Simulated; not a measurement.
# Stack of 1T-BiTeI under Bi2Te3 quintuple layer, unshifted in a perpendicular field

What dipole does a perpendicular field induce in the stack of 1T-BiTeI under Bi2Te3 quintuple layer, unshifted, and does the gap follow? A positive field points along +c.

Method: plane-wave DFT, PBE-D3(BJ), built-in PAW, in the first sound run; inputs show where later runs differ.

### Step 1. The starting structure

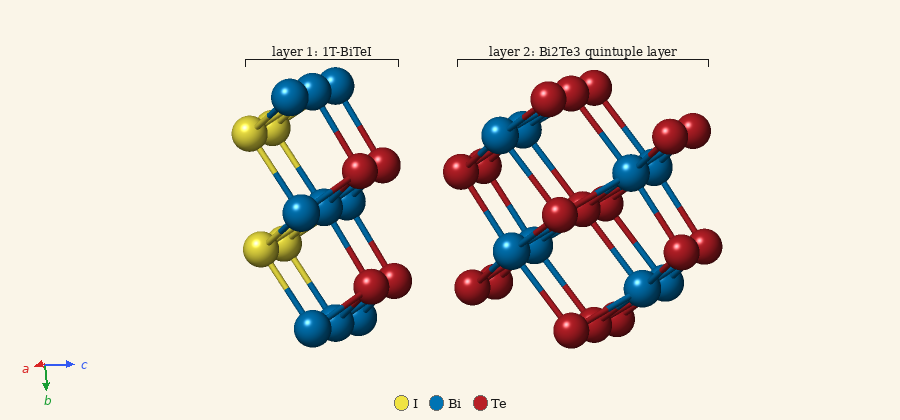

The cell as given, from the side, with the c axis across the page (iodine yellow, bismuth blue, tellurium red). 2×2×1 cells are drawn. Some periodic images of atoms are drawn too.

The cell holds 8 atoms: 1 I, 3 Bi and 4 Te. Cell: a = 4.409 Å, b = 4.409 Å, c = 58.426 Å, α = 90.0°, β = 90.0°, γ = 120.0°. Regions: layer 1: 1T-BiTeI, 3 atoms (1 I, 1 Bi and 1 Te); layer 2: Bi2Te3 quintuple layer, 5 atoms (3 Te and 2 Bi). Vacuum lies along c.

### Step 2. Relaxing the slab

The starting cell is a guess, so the in-plane lattice and the atoms are relaxed first, with the slab cut off from its images along the normal.

input.yaml reads:

```yaml
crystal:
  lattice:
    - [4.408625, 0.0, 0.0]
    - [-2.2043125, 3.8179812458, 0.0]
    - [0.0, 0.0, 58.4256481363]
  atoms:
    - { symbol: I, position: [0.6666666667, 0.3333333333, 0.3825374765] }
    - { symbol: Bi, position: [0.0, 0.0, 0.4113786212] }
    - { symbol: Te, position: [0.3333333333, 0.6666666667, 0.4377469305] }
    - { symbol: Te, position: [0.3333333333, 0.6666666667, 0.4942289741] }
    - { symbol: Bi, position: [0.6666666667, 0.3333333333, 0.5224699958] }
    - { symbol: Te, position: [0.0, 0.0, 0.5558457488] }
    - { symbol: Bi, position: [0.3333333333, 0.6666666667, 0.5892215018] }
    - { symbol: Te, position: [0.6666666667, 0.3333333333, 0.6174625235] }
  periodic: [true, true, false]
kpoints:
  mp_grid: { grid: [12, 12, 1] }
hamiltonian:
  xc: pbe
  dispersion: d3bj
scf:
  occupations: { method: fermi_dirac, width: 0.05 }
  convergence: { dr2_threshold: 1.0e-09 }
relax:
  f_tol: 0.004
  max_steps: 90
  cell: {}
output:
  write_potential: true
  write_density: true
  volumetric_format: npy
```

Launch:

```console
$ dft run input.yaml --threads 4 --pin off --max-ram 12288MiB --backend cpu --events-out ev --progress --plain --runs-dir out
```

Numbers of over 12 decimals in the logs are rounded to 6 here.

Log:

```text
Warning: relax.cell: scf.convergence.dr2_threshold = 1e-9 eV is looser than the 1.42119547634e-10 eV advised for a relaxation that steers and ends on the stress (1e-10 eV for each atom of the cell: 8, times the square of relax.cell.stress_2d_tol = 0.05 N/m over 23.7 Å (the atoms' height at the walk's start and 5 Å past either face), 2.107e-2 GPa, over a crystal's default 0.05). What an SCF threshold leaves in a stress goes as its square root, and in the free energy as the threshold itself, and one threshold admits the most on a small cell: [figures from the program's tests cut] Set scf.convergence.dr2_threshold to 1.42119547634e-10 eV or tighter. [rest of the remark cut]
Engine: dft, aarch64-unknown-linux-gnu
Pseudopotentials: kind: paw
Pseudopotential: I, paw, valence charge 17, recommended cutoff 420 eV (normal), I.paw
Pseudopotential: Bi, paw, valence charge 15, recommended cutoff 420 eV (normal), Bi.paw
Pseudopotential: Te, paw, valence charge 16, recommended cutoff 420 eV (normal), Te.paw
Functional definition: PBE
  parameter kappa = 0.804
  parameter beta = 0.066725
  exchange = pbe_x(kappa = kappa, mu = beta*pi^2/3)
  correlation = pbe_c(beta = beta)
Crystal: 8 atoms, lattice volume = 983.423 Å³
Basis set: ecut = 420 eV, 19341 PW (Γ), exchange–correlation on 60×60×800 points (8 copies of the dense FFT grid, shifted against one another)
Bands: 76, of which v1, the nominal top of the filled ones, is band 63 counted from 1 (62 counted from 0)
Symmetry: 6 space group operations
Space group: P3m1 (ITA 156), of the structure as read, at distance tolerance 9.9e-5 Å
k-points: 19 of 144 (time reversal used)
Non-local potential: I, projectors of the file, l = 0: 2, l = 1: 2, l = 2: 2, l = 3: 2
Non-local potential: Bi, projectors of the file, l = 0: 2, l = 1: 2, l = 2: 2, l = 3: 2
Non-local potential: Te, projectors of the file, l = 0: 2, l = 1: 2, l = 2: 2, l = 3: 2
PAW form: soft (Blöchl's): semilocal exchange-correlation on the pseudo side does not see the compensation charge
PAW one-centre angular grid: I, 590 points (default); XC on 64 Gauss nodes
PAW one-centre angular grid: Bi, 590 points (default); XC on 64 Gauss nodes
PAW one-centre angular grid: Te, 590 points (default); XC on 64 Gauss nodes
Initial density: superposition of atomic densities (neutral atoms: chi_scale 0, normalization atom), corrected by the library's trained network
Initial wavefunctions: pseudopotential atomic-orbital guess
Functional: x = pbe(κ = 0.804, μ = 0.219515), c = pbe(β = 0.066725)
SCF iter   1: F=—  HF=-72626.832113 eV  |F-HF|=—  |Δ(HF+E_count)|=         —  Δρ=8.64e-4  dr2=9.22e-2  ethr=1.77e-3  ⟨swp⟩=17.3  Hψ=9251  notcnv=0  defer=21
preconditioner: auto → LDOS  [insulator: Δε(μ)=0.222 eV  Ē_g=8.774 eV  σ=0.050 eV  W_gap=0.58  n_scr=150 (ndim 8)  ℏωp=8.0 eV  f_vac=0.703  D(μ)=0.24/eV (n_scr^D=2)  ε∞_Penn≈1.8  β→1.0]
SCF iter   2: F=—  HF=-72627.061764 eV  |F-HF|=—  |Δ(HF+E_count)|=   2.30e-1  Δρ=3.80e-3  dr2=3.72e0  ethr=7.31e-5  ⟨swp⟩=4.7  Hψ=3725  notcnv=0  defer=93
SCF iter   3: F=—  HF=-72626.838822 eV  |F-HF|=—  |Δ(HF+E_count)|=   2.23e-1  Δρ=9.06e-4  dr2=1.79e-1  ethr=7.31e-5  ⟨swp⟩=4.6  Hψ=3105  notcnv=0  defer=93
SCF iter   4: F=—  HF=-72626.828562 eV  |F-HF|=—  |Δ(HF+E_count)|=   1.03e-2  Δρ=4.19e-4  dr2=3.06e-2  ethr=7.31e-5  ⟨swp⟩=3.5  Hψ=2329  notcnv=0  defer=71
SCF iter   5: F=—  HF=-72626.826128 eV  |F-HF|=—  |Δ(HF+E_count)|=   2.43e-3  Δρ=1.19e-4  dr2=9.03e-4  ethr=2.43e-5  ⟨swp⟩=2.1  Hψ=1808  notcnv=0  defer=71
SCF iter   6: F=—  HF=-72626.826163 eV  |F-HF|=—  |Δ(HF+E_count)|=   3.48e-5  Δρ=6.53e-5  dr2=5.58e-4  ethr=7.16e-7  ⟨swp⟩=2.9  Hψ=2308  notcnv=0  defer=71
SCF iter   7: F=—  HF=-72626.826132 eV  |F-HF|=—  |Δ(HF+E_count)|=   3.13e-5  Δρ=2.31e-5  dr2=2.14e-5  ethr=4.42e-7  ⟨swp⟩=2.0  Hψ=1494  notcnv=0  defer=71
SCF iter   8: F=—  HF=-72626.826159 eV  |F-HF|=—  |Δ(HF+E_count)|=   2.77e-5  Δρ=1.32e-5  dr2=2.26e-6  ethr=1.70e-8  ⟨swp⟩=2.9  Hψ=2595  notcnv=0  defer=71
SCF iter   9: F=—  HF=-72626.826252 eV  |F-HF|=—  |Δ(HF+E_count)|=   9.23e-5  Δρ=6.75e-6  dr2=3.57e-7  ethr=1.79e-9  ⟨swp⟩=3.0  Hψ=2232  notcnv=0  defer=71
SCF iter  10: F=—  HF=-72626.826252 eV  |F-HF|=—  |Δ(HF+E_count)|=   6.66e-7  Δρ=2.32e-6  dr2=2.41e-7  ethr=2.84e-10  ⟨swp⟩=2.9  Hψ=2900  notcnv=0  defer=71
SCF iter  11: F=—  HF=-72626.826252 eV  |F-HF|=—  |Δ(HF+E_count)|=   4.73e-9  Δρ=1.08e-6  dr2=5.53e-8  ethr=1.92e-10  ⟨swp⟩=2.9  Hψ=2048  notcnv=0  defer=71
SCF iter  12: F=—  HF=-72626.826252 eV  |F-HF|=—  |Δ(HF+E_count)|=   7.42e-9  Δρ=8.31e-7  dr2=1.10e-7  ethr=4.39e-11  ⟨swp⟩=3.1  Hψ=2241  notcnv=0  defer=71
SCF iter  13: F=—  HF=-72626.826252 eV  |F-HF|=—  |Δ(HF+E_count)|=   2.46e-9  Δρ=3.42e-7  dr2=1.21e-9  ethr=4.39e-11  ⟨swp⟩=1.8  Hψ=1520  notcnv=0  defer=71
SCF iter  14: F=-72626.826252 eV  HF=-72626.826252 eV  |F-HF|=4.48e-9  |Δ(HF+E_count)|=   4.53e-9  Δρ=2.18e-7  dr2=3.84e-10  ethr=1.00e-12  ⟨swp⟩=11.5  Hψ=10175  notcnv=0
SCF 1 converged in 14 iterations: F = -72626.826252 eV  dr2 = 3.84e-10
  greatest PAW one-centre occupation: 0.999 electrons in one spin orbital (limit 2), on the I atom at site 0 (counted from 0), in its partial waves of l = 2
relax step   1: F+E_penalty+E_count = -72626.82625233 eV  Δ(F+E_penalty+E_count) = +0.000e0 eV  max|allowed force component| = 1.733e0 eV/Å  Δτ_max = 0.0000 Å  P = +3.655 N/m  Ω = 983.423 Å³  fix = [c, alpha, beta]  reactions: c +0.000 N/m  (14 SCF iters, accepted)
Crystal: 8 atoms, lattice volume = 990.471 Å³
Basis set: ecut = 420 eV, 19497 PW (Γ), exchange–correlation on 60×60×800 points (8 copies of the dense FFT grid, shifted against one another)
Initial density: handed on by an earlier stage of this run
Initial wavefunctions: those handed on with the density
iter 1 solved again at ethr=9.52e-5 eV; its pass at ethr=3.10e-3 eV (dr2=1.20e-1 eV) is discarded
SCF iter   1: F=—  HF=-72627.141309 eV  |F-HF|=—  |Δ(HF+E_count)|=         —  Δρ=1.45e-3  dr2=1.61e-1  ethr=9.52e-5  ⟨swp⟩=4.4  Hψ=7872  notcnv=0
eigensolver tolerance schedule calibrated: the retry pair's looser diagonalisation under-reported the residual by θ = 0.25 (0.17/decade); ethr = c·dr2/N_el runs at the constant in force after the calibration composes with the one it found (an armed cap, an earlier calibration), c = 3.6e-2
preconditioner: auto → LDOS  [insulator: Δε(μ)=0.205 eV  Ē_g=8.660 eV  σ=0.050 eV  W_gap=0.68  n_scr=148 (ndim 8)  ℏωp=8.0 eV  f_vac=0.699  D(μ)=0.14/eV (n_scr^D=2)  ε∞_Penn≈1.9  β→1.0]
[...]
relax step   4: F+E_penalty+E_count = -72627.38333674 eV  Δ(F+E_penalty+E_count) = -1.003e-1 eV  max|allowed force component| = 2.152e-1 eV/Å  Δτ_max = 0.2000 Å  P = +0.040 N/m  Ω = 968.321 Å³  energy of the carried Pulay correction = +7.394e-4 eV  fix = [c, alpha, beta]  reactions: c +0.000 N/m  (14 SCF iters, accepted)
[...]
relax step   5: F+E_penalty+E_count = -72627.43270506 eV  Δ(F+E_penalty+E_count) = -4.937e-2 eV  max|allowed force component| = 5.156e-2 eV/Å  Δτ_max = 0.2000 Å  P = +0.104 N/m  Ω = 957.386 Å³  energy of the carried Pulay correction = +1.282e-3 eV  fix = [c, alpha, beta]  reactions: c +0.000 N/m  (16 SCF iters, accepted)
[...]
relax step   6: F+E_penalty+E_count = -72627.43272229 eV  Δ(F+E_penalty+E_count) = -1.723e-5 eV  max|allowed force component| = 2.331e-1 eV/Å  Δτ_max = 0.1526 Å  P = -0.718 N/m  Ω = 959.593 Å³  energy of the carried Pulay correction = +1.172e-3 eV  fix = [c, alpha, beta]  reactions: c -0.000 N/m  (15 SCF iters, accepted)
[...]
relax step   7: F+E_penalty+E_count = -72627.44277823 eV  Δ(F+E_penalty+E_count) = -1.006e-2 eV  max|allowed force component| = 2.999e-3 eV/Å  Δτ_max = 0.0294 Å  P = -0.021 N/m  Ω = 953.742 Å³  energy of the carried Pulay correction = +1.464e-3 eV  fix = [c, alpha, beta]  reactions: c -0.000 N/m  (11 SCF iters, accepted)
Initial wavefunctions: pseudopotential atomic-orbital guess (no wavefunctions were taken with the density)
iter 1 solved again at ethr=1.74e-6 eV; its pass at ethr=3.10e-3 eV (dr2=2.19e-3 eV) is discarded
SCF iter   1: F=—  HF=-72627.441258 eV  |F-HF|=—  |Δ(HF+E_count)|=         —  Δρ=1.87e-5  dr2=5.90e-7  ethr=1.74e-6  ⟨swp⟩=5.9  Hψ=14486  notcnv=0
eigensolver tolerance schedule: the retry pair's looser diagonalisation over-reported the residual by 3705.01 of it (diagonalisation noise at an unbounded share of the residual, at the tolerance the schedule requests for it); recorded, not acted on — ethr = c·dr2/N_el stays at c = 1.0e-1
preconditioner: auto → Resta (q_TF=auto, 1.947 Å⁻¹)  ε∞=1.9  [insulator: Δε(μ)=0.922 eV  Ē_g=8.525 eV  σ=0.050 eV  W_gap=1.00  n_scr=150 (ndim 8)  ℏωp=8.2 eV  f_vac=0.680  D(μ)=0.00/eV (n_scr^D=0)  ε∞_Penn≈1.9  vacuum switching on, ρ_ref=5.3e-3 e/Å³]
SCF iter   2: F=—  HF=-72627.441341 eV  |F-HF|=—  |Δ(HF+E_count)|=   8.32e-5  Δρ=8.84e-6  dr2=1.44e-7  ethr=4.68e-10  ⟨swp⟩=5.1  Hψ=4697  notcnv=0
SCF iter   3: F=—  HF=-72627.441342 eV  |F-HF|=—  |Δ(HF+E_count)|=   2.77e-7  Δρ=2.72e-6  dr2=1.62e-6  ethr=1.14e-10  ⟨swp⟩=3.5  Hψ=3033  notcnv=0  recentre
SCF iter   4: F=—  HF=-72627.441342 eV  |F-HF|=—  |Δ(HF+E_count)|=   5.39e-8  Δρ=2.11e-6  dr2=5.72e-7  ethr=1.14e-10  ⟨swp⟩=2.3  Hψ=1760  notcnv=0
SCF iter   5: F=—  HF=-72627.441342 eV  |F-HF|=—  |Δ(HF+E_count)|=   1.22e-8  Δρ=1.03e-6  dr2=4.78e-8  ethr=1.14e-10  ⟨swp⟩=1.5  Hψ=1487  notcnv=0
SCF iter   6: F=—  HF=-72627.441342 eV  |F-HF|=—  |Δ(HF+E_count)|=   1.27e-9  Δρ=6.14e-7  dr2=1.55e-9  ethr=3.79e-11  ⟨swp⟩=1.5  Hψ=1555  notcnv=0
SCF iter   7: F=-72627.441342 eV  HF=-72627.441342 eV  |F-HF|=1.02e-10  |Δ(HF+E_count)|=   1.00e-9  Δρ=1.59e-7  dr2=4.65e-10  ethr=1.00e-12  ⟨swp⟩=19.4  Hψ=11616  notcnv=0
SCF 8 converged in 7 iterations: F = -72627.441342 eV  dr2 = 4.65e-10
relax step   8: F+E_penalty+E_count = -72627.44134170 eV  Δ(F+E_penalty+E_count) = +1.437e-3 eV  max|allowed force component| = 2.980e-3 eV/Å  Δτ_max = 0.0000 Å  P = -0.022 N/m  Ω = 953.742 Å³  fix = [c, alpha, beta]  reactions: c -0.000 N/m  stress off target by 2.25e-2 N/m on what of the cell is left free  SCF on the basis re-selected at this cell (its energy is not comparable with the rows above)  (7 SCF iters)
basis re-selected at this cell: Δ(F+E_penalty+E_count) = +1.437e-3 eV, ΔP = -0.002 N/m vs the last step (what re-selecting the basis moved, of the pressure what is left beyond the Pulay correction that the steps carried, after the strain that the cell walked since its last selection, with what the two solves' SCF thresholds leave and, on support functions, any second-order correction that the steps lacked; it is no m [...]
WARN: The output density's exchange-correlation potential varies sharply where the density is thin. Do not read a vacuum level from v_tot or v_xc, or from such a field of the output density. On a cell that repeats whose density bears no net charge and no dipole along the vacuum's axis use v_es (v_loc + v_h of the components); under efield.dipole_correction with no amplitude use v_es + v_field, which holds any externa [...]
SCF converged after 7 iterations
Free energy (F): -72627.441342 eV
Harris-Foulkes:  -72627.441342 eV  (|F-HF|=1.02e-10)
Internal energy: -72627.441336 eV  (E = F + TS)
E sigma→0 (E₀):  -72627.441339 eV
Entropy (-TS):   -0.000006 eV (-0.001 meV/atom)
Fermi energy:    -4.837305 eV
--- Per-component energies (eV) ---
  E_band       = -3484.134888
  E_kinetic    = 1813.768304
  E_local      = -769541.148029  (includes V_loc(G=0)·N_el)
  E_nonlocal   = 352.155937
  E_hartree    = 383831.180190
  E_xc         = -1079.910509
  E_vxc        = -978.143693  (∫ρ·V_xc dr)
  E_paw        = -55453.354614  (= ΣΔE_a)
  E_vpaw       = -2793.132296  (= ΣTr[D̂ρ^β])
  E_aug_tail   = -0.002029  (compensation charges beyond the density's cutoff)
  E_ewald      = 367452.715997
  E_disp       = -2.846582  (pairwise vdW)
  E_smearing   = -0.000006  (= −TS)
  E_closure    = 0.000000  (closes the sum)
  Σ components = -72627.441342   (vs F -72627.441342, Δ=0.00e0)
--- Forces (eV/Å), atoms counted from 1 ---
  atom   1  I      0.00000000     0.00000000     0.00297973
  atom   2  Bi     0.00000000     0.00000000    -0.00162021
  atom   3  Te     0.00000000    -0.00000000     0.00009276
  atom   4  Te     0.00000000     0.00000000     0.00003274
  atom   5  Bi     0.00000000    -0.00000000    -0.00074590
  atom   6  Te    -0.00000000    -0.00000000     0.00195404
  atom   7  Bi    -0.00000000     0.00000000    -0.00264829
  atom   8  Te     0.00000000    -0.00000000    -0.00004444
  max |Σ_I F_I| component: 4.29e-7 eV/Å
--- 2D stress c σ (N/m, compression-positive) ---
       -0.022488      -0.000000      -0.000000
       -0.000000      -0.022488      -0.000000
       -0.000000      -0.000000      -0.000000
  P = ½ c Tr σ = -0.0225 N/m
--- Band table (eV; the first three rows and the last of 19) ---
  k-point 0: bands = [... 59 lower, -6.1262, -5.8122, -5.8122, -5.5078, -4.4419, -4.1082, -3.9206, -3.9206, ... 9 higher]
  k-point 1: bands = [... 59 lower, -6.0753, -5.7761, -5.6605, -5.3737, -4.2263, -3.8620, -3.8106, -3.7820, ... 9 higher]
  k-point 2: bands = [... 59 lower, -5.9518, -5.8311, -5.7762, -5.4150, -4.0339, -3.7156, -3.5785, -3.4173, ... 9 higher]
  k-point 18: bands = [... 59 lower, -6.7477, -6.3460, -6.0154, -5.9428, -3.6766, -3.1259, -3.0854, -2.8176, ... 9 higher]
  the weakly bound empty levels are not read free of the cell's end (no_gap_told)
--- Relaxed structure (7 steps of the walk, 7 accepted, 1 SCFs on fresh bases) ---
  F+E_penalty+E_count = -72627.44134170 eV   max|allowed force component| = 2.980e-3 eV/Å   (the final SCF, on the basis selected at the relaxed cell)
  cell:  # Å, volume = 953.7416 Å³
    - [4.341585, -4.96198386450892e-18, 0]
    - [-2.170792, 3.759923, 0]
    - [0, 0, 58.4256481363]
  atoms:
    - { symbol: I, position: [0.666667, 0.333333, 0.366391] }
    - { symbol: Bi, position: [-9.146249624913773e-18, 0, 0.402054] }
    - { symbol: Te, position: [0.333333, 0.666667, 0.431774] }
    - { symbol: Te, position: [0.333333, 0.666667, 0.497135] }
    - { symbol: Bi, position: [0.666667, 0.333333, 0.527067] }
    - { symbol: Te, position: [6.156045911277902e-18, 0, 0.562122] }
    - { symbol: Bi, position: [0.333333, 0.666667, 0.597253] }
    - { symbol: Te, position: [0.666667, 0.333333, 0.627097] }
```

Run time: 8.1 min. Hardware: 4 threads of Arm Neoverse V1, shared host; peak memory 2.3 GiB; 32 min of CPU time.

Step by step:

```csv
step,energy less that of the first step (eV),largest force component (eV/Å),volume (Å³)
1,0.0000,1.7325,983.42
2,-0.3010,0.7109,990.47
3,-0.4568,0.4674,977.38
4,-0.5571,0.2152,968.32
5,-0.6065,0.0516,957.39
6,-0.6065,0.2331,959.59
7,-0.6165,0.0030,953.74
8*,-0.6151,0.0030,953.74
```

Relaxation steps marked * repeat the geometry before them on a plane-wave basis chosen anew for their cell, so energy and pressure can jump there.

The run keeps the 6 symmetry operations that it works with, so distortions that break them were not tested.

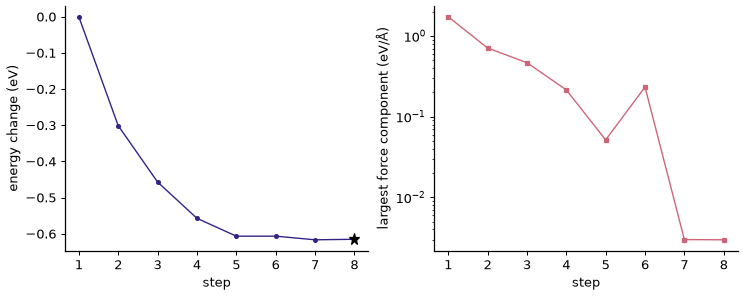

Energy and largest force along the relaxation. Stars mark steps on a basis chosen anew.

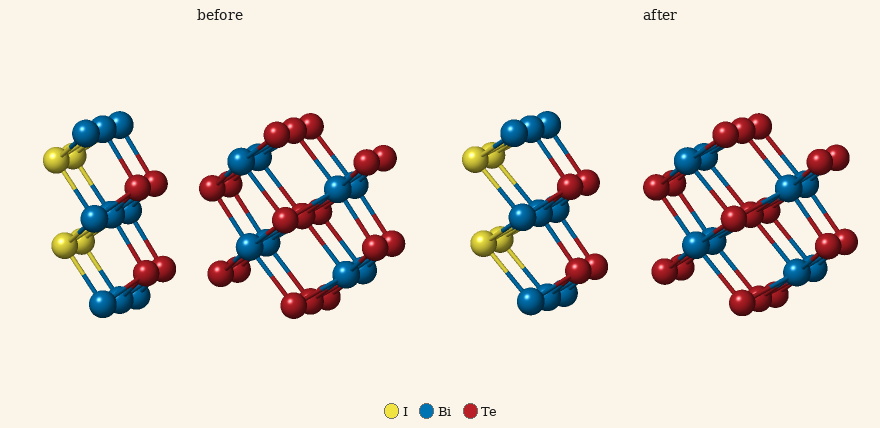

The structure before and after the relaxation, drawn at the same scale.

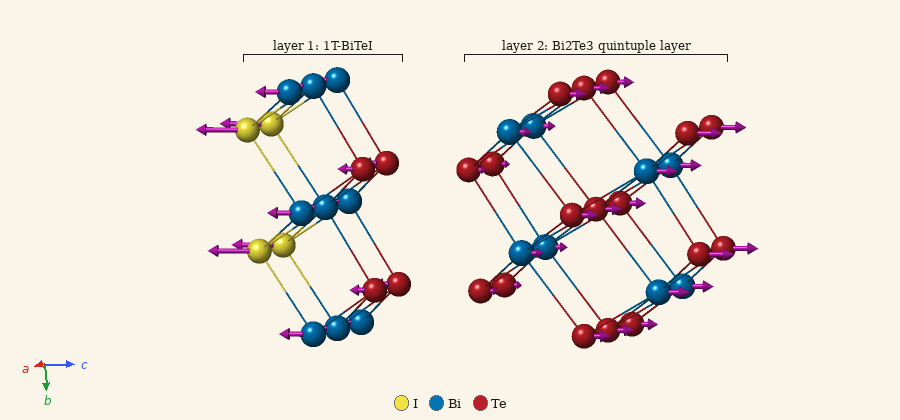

Displacements in the relaxation, exaggerated, measured against the changing cell; the longest in the cell stands for 0.94 Å. 2×2×1 cells are drawn. Some periodic images of atoms are drawn too.

```csv
cell as run,before,after,change
a (Å),4.409,4.342,-1.5 %
b (Å),4.409,4.342,-1.5 %
```

The atoms that moved most (Å, along periodic axes as changes of fractional coordinates times the final cell, across vacuum about the mean position):

```csv
atom,dx,dy,dz,length
I1,0.000,0.000,-0.943,0.943
Te8,0.000,0.000,0.563,0.563
Bi2,0.000,0.000,-0.545,0.545
Bi7,0.000,0.000,0.469,0.469
Te6,0.000,0.000,0.367,0.367
Te3,0.000,0.000,-0.349,0.349
Bi5,0.000,0.000,0.269,0.269
Te4,0.000,0.000,0.170,0.170
```

The lattice constant a goes from 4.409 to 4.342 Å.

(Part 1 of 4 ends here.)

[Logs are printed without paths, hosts, clocks, repeated set-up lines and the standing remarks that a program may print on its own settings, such as how far it seeks lower states.]

[Hosts, paths, dates, database ids (printed as entryN), source tags and the programs' standing remarks are cut or masked in the printed files.]

[Maps of the electrostatic potential energy from the program leave out the sawtooth potential of an applied field or a dipole correction, so their vacuum need not be flat; planar profiles and work functions include it.]
